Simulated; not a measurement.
# HfS₂: electron bands

A single layer of HfS₂ with a hexagonal cell, 2.9 Å from its lowest to its highest nuclei, with a = 3.576 Å in the plane. These bands were calculated with the PBEsol functional (a plane-wave cutoff of 420 eV and 6 × 6 × 1 k-points). Dots are the computed points. Zero is the top of the valence band.

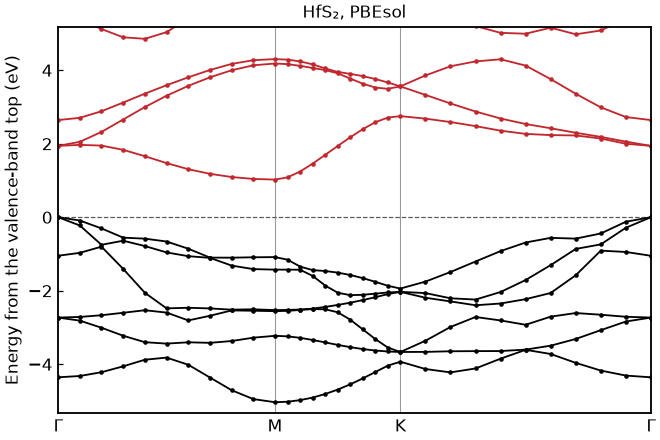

On the lines shown, the highest filled state is at Γ, the lowest empty one at M. That makes an indirect gap of 1.02 eV. Vertical transitions start at 1.94 eV, at Γ. The top valence bands (6 of them) reach down to −5.0 eV. PBEsol as a rule gives too small a gap, so the measured one is probably larger. Spin–orbit coupling is left out.

Measured cost: 5.1 s on 4 threads of Arm Neoverse N1, shared host (SCF and bands, PBEsol, HfS2, 3 atoms, k-mesh 6×6×1, cutoff 420 eV).
